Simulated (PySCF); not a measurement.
# Spin–spin coupling calculation of C₃H₁₀AlN

The run: spin–spin coupling calculation of C₃H₁₀AlN. Method and program: wB97X-D/6-311G** indirect spin-spin coupling, non-relativistic, gas phase (PySCF 2.14.0).

The geometry comes from this level: GFN2-xTB. Figures and captions count atoms from 1; the log counts them from 0 in places.

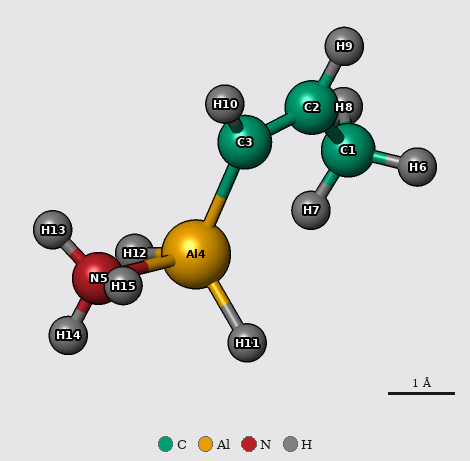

*The input geometry (ball-and-stick view, seen at a tilt; atoms are numbered from 1 in the order of the input). Sticks mark near contacts.*

Bond lengths as drawn: Al–C 1.99 Å, Al–H 1.57 Å, Al–N 2.06 Å, C–C 1.34 to 1.49 Å, C–H 1.09 to 1.10 Å and H–N 1.02 Å.

The input:
```
{"job": {"kind": "j", "xc": "wB97X-D", "basis": "6-311G**"}, "charge": 0, "multiplicity": 1}
C     -2.283419    -0.561984     0.172139
C     -1.706955     0.794897    -0.056913
C     -0.388483     1.002271    -0.137734
Al     0.766944    -0.609069     0.066152
N      2.630317     0.234018    -0.140845
H     -2.929250    -0.857083    -0.655540
H     -1.464447    -1.284828     0.260534
H     -2.878061    -0.585469     1.085909
H     -2.442692     1.593513    -0.151854
H     -0.102962     2.046925    -0.310374
H      0.904669    -1.630760    -1.120042
H      1.011628    -1.224988     1.490907
H      2.814702     0.926372     0.580821
H      3.317542    -0.509977    -0.054882
H      2.746054     0.674152    -1.050190
```

The first line tells a small driver script what to run in PySCF; the rest is the geometry in Å.

Launched with:
```bash
OMP_NUM_THREADS=1 python <driver script> task.json out
```

Output:
```
coarse grid: 12144 points
cycle   1  E = -417.4606559043  dE =  2.930e-01  |g| = 3.940e-01  |ddm| = 2.705e+00
cycle   2  E = -417.4889636430  dE = -2.831e-02  |g| = 2.803e-01  |ddm| = 5.689e-01
cycle   3  E = -417.5074499111  dE = -1.849e-02  |g| = 5.404e-02  |ddm| = 2.416e-01
cycle   4  E = -417.5081199620  dE = -6.701e-04  |g| = 2.614e-02  |ddm| = 5.258e-02
cycle   5  E = -417.5082874367  dE = -1.675e-04  |g| = 4.374e-03  |ddm| = 2.202e-02
cycle   6  E = -417.5082939427  dE = -6.506e-06  |g| = 1.191e-03  |ddm| = 6.121e-03
final grid: 110232 points
cycle   7  E = -417.5015689529  dE = -1.441e-04  |g| = 6.034e-03  |ddm| = 3.266e-02
cycle   8  E = -417.5015718380  dE = -2.885e-06  |g| = 5.054e-03  |ddm| = 7.170e-03
cycle   9  E = -417.5015763746  dE = -4.537e-06  |g| = 5.513e-04  |ddm| = 2.622e-03
cycle  10  E = -417.5015764616  dE = -8.693e-08  |g| = 2.429e-04  |ddm| = 9.513e-04
cycle  11  E = -417.5015764760  dE = -1.440e-08  |g| = 6.849e-05  |ddm| = 3.733e-04
cycle  12  E = -417.5015764774  dE = -1.453e-09  |g| = 2.735e-05  |ddm| = 9.435e-05
cycle  13  E = -417.5015764777  dE = -2.706e-10  |g| = 7.810e-06  |ddm| = 5.465e-05
```

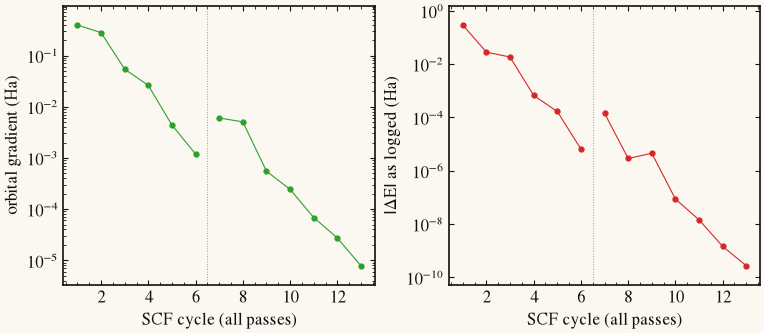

*Convergence of the self-consistent field: orbital gradient and size of the energy change against the SCF cycle. The dotted line marks the change from a coarse to the final integration grid.*

The first 6 cycles use a coarse grid, the final grid takes over at cycle 7, and the field converges after 13 cycles in all.

```
converged SCF energy = -417.5015764777

Indirect spin-spin couplings (Hz)
  i      j    bonds     total        FC       PSO       DSO        SD
  0 C    1 C    1     37.581    38.510    -1.106     0.177         -
  0 C    2 C    2      7.733     8.171    -0.399    -0.039         -
  0 C    3 Al   3      8.613     8.103     0.485     0.024         -
  0 C    4 N    4     -0.639    -0.654    -0.002     0.018    -0.001
  0 C    5 H    1    109.955   108.114     1.192     0.649         -
  0 C    6 H    1    101.395    99.325     1.263     0.807         -
  0 C    7 H    1    109.901   108.060     1.192     0.649         -
  0 C    8 H    2      7.776     7.974     0.109    -0.307         -
  0 C    9 H    3     15.076    15.243     0.323    -0.490         -
  0 C   10 H    4      0.182     0.192    -0.006    -0.003         -
  0 C   11 H    4      0.218     0.229    -0.005    -0.006         -
  1 C    2 C    1     55.030    64.849    -9.989     0.170         -
  1 C    3 Al   2     -0.055    -0.184     0.139    -0.010         -
  1 C    4 N    3     -1.258    -1.234    -0.033     0.020    -0.011
  1 C    5 H    2     -6.486    -6.437     0.138    -0.188         -
  1 C    6 H    2     -3.709    -3.385    -0.212    -0.112         -
  1 C    7 H    2     -6.428    -6.373     0.134    -0.189         -
  1 C    8 H    1    128.106   127.107     0.183     0.816         -
  1 C    9 H    2     -7.125    -4.943    -1.840    -0.342         -
  1 C   10 H    3     -0.092     0.082    -0.018    -0.156         -
  1 C   11 H    3     -0.100     0.074    -0.017    -0.158         -
  1 C   13 H    4      0.459     0.556     0.219    -0.317         -
  2 C    3 Al   1    124.538   125.635    -1.208     0.111         -
  2 C    4 N    2     -3.182    -3.213     0.049    -0.010    -0.008
  2 C    5 H    3      4.880     5.102     0.150    -0.373         -
  2 C    6 H    3      7.476     7.806    -0.436     0.107         -
  2 C    7 H    3      4.959     5.181     0.154    -0.376         -
  2 C    8 H    2     -2.404    -0.557    -1.331    -0.516         -
  2 C    9 H    1    111.640   110.410     0.443     0.787         -
  2 C   10 H    2      6.082     6.290    -0.016    -0.192         -
  2 C   11 H    2      6.126     6.334    -0.016    -0.193         -
  2 C   12 H    3      0.076     0.068    -0.075     0.083         -
  2 C   13 H    3      2.925     3.050     0.226    -0.350         -
  2 C   14 H    3      0.084     0.075    -0.075     0.084         -
  3 Al   4 N    1      1.218     1.776     0.048    -0.032    -0.575
  3 Al   5 H    4     -2.382    -2.434     0.209    -0.157         -
  3 Al   6 H    4     -0.489    -0.662    -0.354     0.528         -
  3 Al   7 H    4     -2.308    -2.360     0.213    -0.161         -
  3 Al   8 H    3     14.304    14.339     0.347    -0.382         -
  3 Al   9 H    2     15.652    15.756     0.168    -0.272         -
  3 Al  10 H    1    214.676   215.737    -1.358     0.297         -
  3 Al  11 H    1    215.254   216.316    -1.359     0.297         -
  3 Al  12 H    2     -2.102    -1.962     0.110    -0.250         -
  3 Al  13 H    2     -2.302    -2.125     0.032    -0.209         -
  3 Al  14 H    2     -2.158    -2.018     0.109    -0.249         -
  4 N    8 H    4     -0.171    -0.190    -0.066     0.087    -0.002
  4 N    9 H    3      0.180     0.181     0.010    -0.026     0.015
  4 N   10 H    2     -5.108    -5.152     0.040     0.005     0.000
  4 N   11 H    2     -5.128    -5.173     0.040     0.004     0.000
  4 N   12 H    1    -60.472   -57.782    -2.317    -0.219    -0.155
  4 N   13 H    1    -60.347   -57.665    -2.311    -0.216    -0.154
  4 N   14 H    1    -60.496   -57.806    -2.317    -0.219    -0.154
  5 H    6 H    2    -10.481   -10.473     2.325    -2.333         -
  5 H    7 H    2    -15.167   -15.031     2.510    -2.646         -
  5 H    8 H    3      3.136     3.229     0.684    -0.776         -
  5 H    9 H    4     -2.239    -1.938     1.327    -1.629         -
  5 H   10 H    5      0.577     0.580     0.073    -0.076         -
  5 H   12 H    6     -0.256    -0.006     0.652    -0.902         -
  5 H   13 H    6     -0.286    -0.029     0.598    -0.856         -
  5 H   14 H    6     -0.183     0.008     0.431    -0.622         -
  6 H    7 H    2    -10.418   -10.409     2.327    -2.336         -
  6 H    8 H    3      8.832     9.285     2.357    -2.810         -
  6 H   10 H    5      0.175    -0.023    -1.015     1.214         -
  6 H   11 H    5      0.157    -0.040    -1.016     1.214         -
  6 H   12 H    6     -0.381     0.010     0.379    -0.769         -
  6 H   13 H    6     -0.399     0.005     0.302    -0.706         -
  6 H   14 H    6     -0.380     0.010     0.378    -0.769         -
  7 H    8 H    3      3.177     3.266     0.666    -0.755         -
  7 H    9 H    4     -2.168    -1.867     1.331    -1.632         -
  7 H   11 H    5      0.573     0.582     0.090    -0.099         -
  7 H   12 H    6     -0.184     0.008     0.440    -0.632         -
  7 H   13 H    6     -0.287    -0.029     0.603    -0.860         -
  7 H   14 H    6     -0.255    -0.006     0.653    -0.902         -
  8 H    9 H    3     10.472    10.879    -0.073    -0.335         -
  8 H   10 H    4     -0.244     0.112     0.843    -1.199         -
  8 H   11 H    4     -0.215     0.141     0.842    -1.199         -
  9 H   10 H    3      0.768     1.316     0.809    -1.357         -
  9 H   11 H    3      0.739     1.287     0.808    -1.355         -
  9 H   12 H    4      0.158    -0.000    -0.412     0.570         -
  9 H   13 H    4     -0.431    -0.173     1.164    -1.422         -
  9 H   14 H    4      0.158    -0.001    -0.415     0.574         -
 10 H   11 H    2     10.014    11.090     0.507    -1.584         -
 10 H   12 H    3      4.273     4.950     1.528    -2.204         -
 10 H   13 H    3      0.270     0.244    -0.058     0.085         -
 10 H   14 H    3      0.292     0.325     0.083    -0.116         -
 11 H   12 H    3      0.300     0.332     0.084    -0.116         -
 11 H   13 H    3      0.265     0.240    -0.055     0.080         -
 11 H   14 H    3      4.277     4.954     1.528    -2.205         -
 12 H   13 H    2    -10.303   -10.242     4.625    -4.687         -
 12 H   14 H    2    -10.014    -9.952     4.627    -4.689         -
 13 H   14 H    2    -10.362   -10.301     4.624    -4.685         -
```

Results in brief:

- outcome: converged
- total energy: −417.501576 hartree
- HOMO: −8.38 eV
- LUMO: 1.69 eV
- dipole moment: 4.63 D
- hardware: 1 CPU thread, shared host
- wall time: 32 s
- peak memory: 0.8 GiB

Settings chosen away from the usual ones: wB97X-D/6-311G**.

Hardware: one thread of Arm Neoverse V1. The machine was shared with other jobs.
